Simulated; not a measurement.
# A two-dimensional sheet of ZrS₂ of the 1T type: a line through a two-coordinate scan, part 2 of 2

Aim: follow the energy of a two-dimensional sheet of ZrS₂ of the 1T type (3 atoms in the cell) along one coordinate, lattice constant a of the sheet (both vectors scaled alike), with the other held at thickness: height of S2 above S3, all heights scaled alike = 2.854 Å.

DFT PBE+D3(BJ), scalar-relativistic, plane waves, PAW. The steps go on from the part before.

**6. Grid point (3.771 Å, 2.854 Å)**

Contents of input.yaml:

```yaml
crystal:
  lattice:
    - [3.771, 0.0, 0.0]
    - [-1.8855, 3.2657817977, 0.0]
    - [0.0, 0.0, 32.0]
  atoms:
    - { symbol: Zr, position: [0.0, 0.0, 0.5] }
    - { symbol: S, position: [0.3333333333, 0.6666666667, 0.54459375] }
    - { symbol: S, position: [0.6666666667, 0.3333333333, 0.45540625] }
  periodic: [true, true, false]
basis:
  ecutwfc: 420
kpoints:
  mp_grid: { grid: [9, 9, 1] }
hamiltonian:
  xc: pbe
  pseudopotentials: { kind: paw, paw: { folder: soft_1 } }
  dispersion: d3bj
scf:
  occupations: { method: gaussian, width: 0.02 }
output:
  forces: true
  stress: true
  eigenvalues: true
```

Command:

```console
$ dft run input.yaml --threads 1 --pin off --max-ram 3072MiB --backend cpu --events-out ev --progress --plain --runs-dir out
```

What it wrote:

```text
Warning: RAYON_NUM_THREADS=1 ignored (pool sized by the plan → 1); use --threads N
Engine: dft, x86_64-unknown-linux-gnu
Pseudopotentials: kind: paw
Pseudopotential: Zr, paw, valence charge 12, recommended cutoff 420 eV (normal), <dir>
Pseudopotential: S, paw, valence charge 6, recommended cutoff 420 eV (normal), <dir>
Functional definition: PBE
  parameter kappa = 0.804
  parameter beta = 0.06672455060314922
  exchange = pbe_x(kappa = kappa, mu = beta*pi^2/3)
  correlation = pbe_c(beta = beta)
Crystal: 3 atoms, lattice volume = 394.088 Å³
Basis set: ecut = 420 eV, 7763 PW (Γ), exchange–correlation on 54×54×432 points (8 copies of the dense FFT grid, shifted against one another)
Bands: 16, of which v1, the nominal top of the filled ones, is band 12 counted from 1 (11 counted from 0)
Symmetry: 12 space group operations
Space group: P-3m1 (ITA 164), of the structure as read, at distance tolerance 7.3e-5 Å
k-points: 12 of 81
Non-local potential: Zr, projectors of the file, l = 0: 3, l = 1: 2, l = 2: 2, l = 3: 1
Non-local potential: S, projectors of the file, l = 0: 2, l = 1: 2, l = 2: 1
PAW form: soft (Blöchl's): semilocal exchange-correlation on the pseudo side does not see the compensation charge
PAW one-centre angular grid: Zr, 590 points (default); XC on 64 Gauss nodes
PAW one-centre angular grid: S, 110 points (default); XC on 64 Gauss nodes
Initial density: superposition of atomic densities (neutral atoms: chi_scale 0, normalization atom)
Initial wavefunctions: pseudopotential atomic-orbital guess
Functional: x = pbe(κ = 0.804, μ = 0.2195149727645171), c = pbe(β = 0.06672455060314922)
SCF iter   1: F=—  HF=-5994.246638 eV  |F-HF|=—  |Δ(HF+E_count)|=         —  Δρ=2.20e-2  dr2=3.29e0  ethr=3.10e-3  ⟨swp⟩=16.6  Hψ=2039  notcnv=0
preconditioner: auto → none  [insulator: Δε(μ)=2.416 eV  Ē_g=8.417 eV  σ=0.020 eV  W_gap=1.00  n_scr=16 (ndim 8)  ℏωp=7.5 eV  f_vac=0.778  D(μ)=0.00/eV (n_scr^D=0)  ε∞_Penn≈1.8]
SCF iter   2: F=—  HF=-5993.617112 eV  |F-HF|=—  |Δ(HF+E_count)|=   6.30e-1  Δρ=1.41e-2  dr2=1.70e0  ethr=3.10e-3  ⟨swp⟩=5.8  Hψ=720  notcnv=0
SCF iter   3: F=—  HF=-5993.372724 eV  |F-HF|=—  |Δ(HF+E_count)|=   2.44e-1  Δρ=6.48e-3  dr2=3.34e-1  ethr=3.10e-3  ⟨swp⟩=5.2  Hψ=534  notcnv=0  defer=1
SCF iter   4: F=—  HF=-5993.318201 eV  |F-HF|=—  |Δ(HF+E_count)|=   5.45e-2  Δρ=3.24e-3  dr2=3.90e-2  ethr=1.39e-3  ⟨swp⟩=2.3  Hψ=359  notcnv=0
SCF iter   5: F=—  HF=-5993.322746 eV  |F-HF|=—  |Δ(HF+E_count)|=   4.54e-3  Δρ=9.30e-4  dr2=7.13e-3  ethr=1.63e-4  ⟨swp⟩=4.3  Hψ=482  notcnv=0
SCF iter   6: F=—  HF=-5993.321935 eV  |F-HF|=—  |Δ(HF+E_count)|=   8.11e-4  Δρ=4.67e-4  dr2=2.16e-3  ethr=2.97e-5  ⟨swp⟩=2.1  Hψ=287  notcnv=0
SCF iter   7: F=—  HF=-5993.321668 eV  |F-HF|=—  |Δ(HF+E_count)|=   2.67e-4  Δρ=7.27e-5  dr2=2.03e-5  ethr=9.00e-6  ⟨swp⟩=3.1  Hψ=411  notcnv=0
SCF iter   8: F=—  HF=-5993.321708 eV  |F-HF|=—  |Δ(HF+E_count)|=   4.06e-5  Δρ=3.92e-5  dr2=1.66e-5  ethr=8.47e-8  ⟨swp⟩=3.6  Hψ=438  notcnv=0
SCF iter   9: F=—  HF=-5993.321706 eV  |F-HF|=—  |Δ(HF+E_count)|=   2.39e-6  Δρ=2.36e-5  dr2=7.01e-6  ethr=6.94e-8  ⟨swp⟩=1.5  Hψ=208  notcnv=0
SCF iter  10: F=—  HF=-5993.321705 eV  |F-HF|=—  |Δ(HF+E_count)|=   1.15e-6  Δρ=5.91e-6  dr2=3.86e-7  ethr=2.92e-8  ⟨swp⟩=2.6  Hψ=306  notcnv=0
SCF iter  11: F=-5993.321705 eV  HF=-5993.321705 eV  |F-HF|=1.27e-8  |Δ(HF+E_count)|=   4.32e-8  Δρ=1.30e-6  dr2=1.71e-8  ethr=4.17e-10  ⟨swp⟩=10.0  Hψ=1211  notcnv=0
SCF 1 converged in 11 iterations: F = -5993.321705 eV  dr2 = 1.71e-8
SCF converged after 11 iterations
Free energy (F): -5993.321705 eV
Harris-Foulkes:  -5993.321705 eV  (|F-HF|=1.27e-8)
Internal energy: -5993.321705 eV  (E = F + TS)
E sigma→0 (E₀):  -5993.321705 eV
Fermi energy:    -5.895000 eV
--- Per-component energies (eV) ---
  E_band       = -486.878863
  E_kinetic    = 523.442851
  E_local      = -29257.397947  (includes V_loc(G=0)·N_el)
  E_nonlocal   = 141.131949
  E_hartree    = 14282.932985
  E_xc         = -332.001021
  E_vxc        = -347.315723  (∫ρ·V_xc dr)
  E_paw        = -4180.109422  (= ΣΔE_a)
  E_vpaw       = -112.615411  (= ΣTr[D̂ρ^β])
  E_aug_tail   = -0.000023  (compensation charges beyond the density's cutoff)
  E_ewald      = 12829.368517
  E_disp       = -0.689592  (pairwise vdW)
  E_smearing   = -0.000000  (= −TS)
  E_closure    = 0.000000  (closes the sum)
  Σ components = -5993.321705   (vs F -5993.321705, Δ=0.00e0)
--- Forces (eV/Å), atoms counted from 1 ---
  atom   1  Zr     0.00000000     0.00000000     0.00000000
  atom   2  S      0.00000000    -0.00000000    -0.26733419
  atom   3  S      0.00000000     0.00000000     0.26733419
  max |Σ_I F_I| component: 5.55e-17 eV/Å
--- 2D stress c σ (N/m, compression-positive) ---
       -3.329936       0.000000       0.000000
       -0.000000      -3.329936       0.000000
        0.000000       0.000000       0.000000
  P = ½ c Tr σ = -3.3299 N/m
--- Band table (eV; the first three rows and the last of 12) ---
  k-point 0: bands = ["-55.5766", "-33.5997", "-33.4712", "-33.4712", "-18.7156", "-17.6041", "-9.9612", "-9.1438", "-9.1438", "-7.1748", "-6.5960", "-6.5960", "-4.8920", "-4.8920", "-3.8726", "-1.3880"]
  k-point 1: bands = ["-55.5751", "-33.5950", "-33.4942", "-33.4762", "-18.6058", "-17.6255", "-9.8265", "-9.3146", "-9.0720", "-7.2809", "-6.9537", "-6.8862", "-4.8006", "-4.5311", "-3.7193", "-1.9080"]
  k-point 2: bands = ["-55.5713", "-33.5833", "-33.5516", "-33.4887", "-18.3204", "-17.6740", "-9.6272", "-9.4221", "-8.9156", "-8.3807", "-7.3142", "-6.8040", "-4.9000", "-3.9467", "-3.4282", "-2.1781"]
  k-point 11: bands = ["-55.5623", "-33.6038", "-33.6038", "-33.5538", "-17.6666", "-17.6666", "-9.5545", "-9.5545", "-9.4802", "-8.1546", "-8.1546", "-7.9483", "-4.3240", "-3.4637", "-3.4637", "-1.4396"]
```

Wall time 6.8 s (1 thread of Intel Xeon Platinum 8259CL at 2.50GHz (Skylake/Cascade Lake), shared host); peak memory 0.55 GiB.

Read from this run: gap on the mesh 1.40 eV; ionisation potential 6.60 eV; electron affinity 5.19 eV.

**7. Point (3.832 Å, 2.854 Å)**

Changes to input.yaml since step 6:

```diff
@@ -2,4 +2,4 @@
   lattice:
-    - [3.771, 0.0, 0.0]
-    - [-1.8855, 3.2657817977, 0.0]
+    - [3.832, 0.0, 0.0]
+    - [-1.916, 3.3186093473, 0.0]
     - [0.0, 0.0, 32.0]
@@ -24 +24,5 @@
   eigenvalues: true
+  write_density: true
+  write_potential: true
+  elf: true
+  volumetric_format: npy
```

Command:

```console
$ dft run input.yaml --threads 1 --pin off --max-ram 3072MiB --backend cpu --events-out ev --progress --plain --runs-dir out
```

What it wrote:

```text
Warning: RAYON_NUM_THREADS=1 ignored (pool sized by the plan → 1); use --threads N
[... 9 set-up lines as earlier in the session ...]
Crystal: 3 atoms, lattice volume = 406.941 Å³
Basis set: ecut = 420 eV, 7919 PW (Γ), exchange–correlation on 54×54×432 points (8 copies of the dense FFT grid, shifted against one another)
Bands: 16, of which v1, the nominal top of the filled ones, is band 12 counted from 1 (11 counted from 0)
[... 1 set-up line as earlier in the session ...]
Space group: P-3m1 (ITA 164), of the structure as read, at distance tolerance 7.4e-5 Å
k-points: 12 of 81
[... 8 set-up lines as earlier in the session ...]
SCF iter   1: F=—  HF=-5994.201012 eV  |F-HF|=—  |Δ(HF+E_count)|=         —  Δρ=2.21e-2  dr2=3.61e0  ethr=3.10e-3  ⟨swp⟩=16.4  Hψ=1939  notcnv=0
preconditioner: auto → none  [insulator: Δε(μ)=2.550 eV  Ē_g=8.321 eV  σ=0.020 eV  W_gap=1.00  n_scr=16 (ndim 8)  ℏωp=7.4 eV  f_vac=0.779  D(μ)=0.00/eV (n_scr^D=0)  ε∞_Penn≈1.8]
SCF iter   2: F=—  HF=-5993.631998 eV  |F-HF|=—  |Δ(HF+E_count)|=   5.69e-1  Δρ=1.59e-2  dr2=2.44e0  ethr=3.10e-3  ⟨swp⟩=5.7  Hψ=711  notcnv=0
SCF iter   3: F=—  HF=-5993.265146 eV  |F-HF|=—  |Δ(HF+E_count)|=   3.67e-1  Δρ=6.67e-3  dr2=3.37e-1  ethr=3.10e-3  ⟨swp⟩=5.6  Hψ=571  notcnv=0  defer=2
SCF iter   4: F=—  HF=-5993.213784 eV  |F-HF|=—  |Δ(HF+E_count)|=   5.14e-2  Δρ=3.26e-3  dr2=3.65e-2  ethr=1.40e-3  ⟨swp⟩=2.6  Hψ=352  notcnv=0
SCF iter   5: F=—  HF=-5993.217665 eV  |F-HF|=—  |Δ(HF+E_count)|=   3.88e-3  Δρ=8.50e-4  dr2=6.53e-3  ethr=1.52e-4  ⟨swp⟩=4.1  Hψ=481  notcnv=0
SCF iter   6: F=—  HF=-5993.216815 eV  |F-HF|=—  |Δ(HF+E_count)|=   8.50e-4  Δρ=4.06e-4  dr2=1.64e-3  ethr=2.72e-5  ⟨swp⟩=2.5  Hψ=307  notcnv=0
SCF iter   7: F=—  HF=-5993.216623 eV  |F-HF|=—  |Δ(HF+E_count)|=   1.92e-4  Δρ=6.22e-5  dr2=2.15e-5  ethr=6.81e-6  ⟨swp⟩=3.2  Hψ=436  notcnv=0
SCF iter   8: F=—  HF=-5993.216654 eV  |F-HF|=—  |Δ(HF+E_count)|=   3.09e-5  Δρ=4.44e-5  dr2=2.15e-5  ethr=8.95e-8  ⟨swp⟩=3.2  Hψ=367  notcnv=0
SCF iter   9: F=—  HF=-5993.216650 eV  |F-HF|=—  |Δ(HF+E_count)|=   3.87e-6  Δρ=1.51e-5  dr2=2.88e-6  ethr=8.95e-8  ⟨swp⟩=2.3  Hψ=280  notcnv=0
SCF iter  10: F=-5993.216649 eV  HF=-5993.216649 eV  |F-HF|=1.69e-8  |Δ(HF+E_count)|=   5.55e-7  Δρ=1.66e-6  dr2=2.10e-8  ethr=4.17e-10  ⟨swp⟩=17.4  Hψ=2476  notcnv=0
SCF 1 converged in 10 iterations: F = -5993.216649 eV  dr2 = 2.10e-8
SCF converged after 10 iterations
Free energy (F): -5993.216649 eV
Harris-Foulkes:  -5993.216649 eV  (|F-HF|=1.69e-8)
Internal energy: -5993.216649 eV  (E = F + TS)
E sigma→0 (E₀):  -5993.216649 eV
Fermi energy:    -5.935597 eV
--- Per-component energies (eV) ---
  E_band       = -487.609744
  E_kinetic    = 521.336850
  E_local      = -28379.185017  (includes V_loc(G=0)·N_el)
  E_nonlocal   = 140.915189
  E_hartree    = 13844.027890
  E_xc         = -331.231470
  E_vxc        = -346.281954  (∫ρ·V_xc dr)
  E_paw        = -4179.967173  (= ΣΔE_a)
  E_vpaw       = -112.456990  (= ΣTr[D̂ρ^β])
  E_aug_tail   = -0.000023  (compensation charges beyond the density's cutoff)
  E_ewald      = 12391.552703
  E_disp       = -0.665598  (pairwise vdW)
  E_smearing   = -0.000000  (= −TS)
  E_closure    = 0.000000  (closes the sum)
  Σ components = -5993.216649   (vs F -5993.216649, Δ=0.00e0)
--- Forces (eV/Å), atoms counted from 1 ---
  atom   1  Zr    -0.00000000     0.00000000     0.00000000
  atom   2  S     -0.00000000     0.00000000    -0.53082020
  atom   3  S      0.00000000    -0.00000000     0.53082020
  max |Σ_I F_I| component: 5.26e-30 eV/Å
--- 2D stress c σ (N/m, compression-positive) ---
       -5.003230       0.000000       0.000000
        0.000000      -5.003230       0.000000
        0.000000       0.000000       0.000000
  P = ½ c Tr σ = -5.0032 N/m
--- Band table (eV; the first three rows and the last of 12) ---
  k-point 0: bands = ["-55.7550", "-33.7561", "-33.6366", "-33.6366", "-18.6213", "-17.5673", "-9.8485", "-9.1312", "-9.1312", "-7.1356", "-6.6686", "-6.6686", "-4.9683", "-4.9683", "-3.9711", "-1.5672"]
  k-point 1: bands = ["-55.7538", "-33.7523", "-33.6555", "-33.6407", "-18.5204", "-17.5875", "-9.7242", "-9.2780", "-9.0625", "-7.3129", "-6.9396", "-6.9384", "-4.8764", "-4.6331", "-3.8228", "-2.0644"]
  k-point 2: bands = ["-55.7509", "-33.7428", "-33.7028", "-33.6511", "-18.2579", "-17.6340", "-9.5521", "-9.3644", "-8.9090", "-8.3414", "-7.3515", "-6.8051", "-4.9498", "-4.0846", "-3.5608", "-2.3433"]
  k-point 11: bands = ["-55.7438", "-33.7459", "-33.7459", "-33.7193", "-17.6456", "-17.6456", "-9.4785", "-9.4785", "-9.4450", "-8.1119", "-8.1119", "-7.9349", "-4.4626", "-3.6128", "-3.6128", "-1.6667"]
```

Wall time 10 s (1 thread of Intel Xeon Platinum 8259CL at 2.50GHz (Skylake/Cascade Lake), shared host); peak memory 0.56 GiB.

From the log: gap on the mesh 1.47 eV; ionisation potential 6.67 eV; electron affinity 5.20 eV.

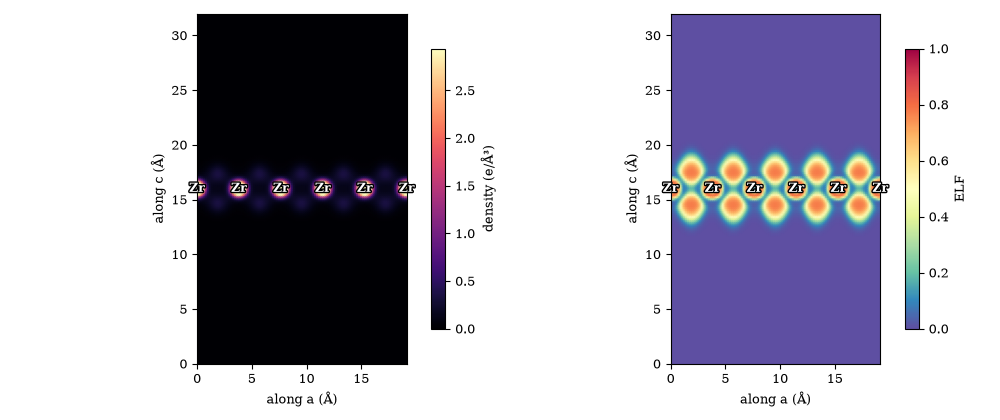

Density (left) and ELF (right) in a lattice plane of the grid's cell (edges 3.83 and 32.00 Å, at 0.000 of the third edge), which holds Zr. Only atoms in the plane are labelled; the density scale stops at 2.94 e/Å³. Both are smooth fields of the valence electrons: close to the nuclei they are not physical.

The highest ELF values outside the cores: 0.91 beside S, off the lines to its neighbours, 1.0 Å from S.

**8. The line in numbers**

This closing draws on all 2 parts.

```
lattice constant a of the sheet (both vectors scaled alike) (Å)  step  energy (meV/atom)  slope (meV/atom per Å)  band gap on the k-mesh (eV)
                                                          3.467     –                118                   −1238                         0.82
                                                          3.528     3                 55                    −821                         0.98
                                                          3.588     –                 17                    −452                         1.11
                                                          3.649     4                  0                    −116                         1.23
                                                          3.710     5                2.3                     185                         1.32
                                                          3.771     6                 22                     452                         1.40
                                                          3.832     7                 57                     691                         1.47
```

Energies count from the lowest point of the line. Rows without a step come from runs not printed here or follow by symmetry. Slopes come from the forces (and the stress, where the cell changes), not from differences of energies.

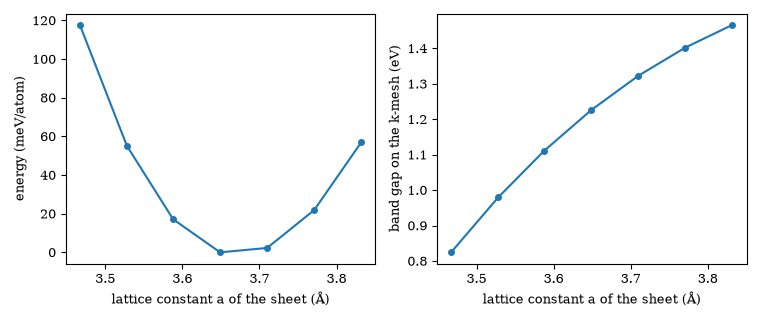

Energy and band gap on the k-mesh along the line.

**Reading.** Along the line the energy is lowest at 3.649 Å. Energies and slopes round the minimum, fitted together, put the minimum at 3.6716 Å, with a curvature of about 5000 meV/atom per Å². The highest point computed, at 3.467 Å, lies 118 meV/atom above the lowest. This is one cut through a surface in two coordinates; the map's lowest point lies off it.

The gaps are Kohn-Sham values of a semilocal functional, not quasiparticle or optical gaps. Such gaps usually fall short of the measured ones.
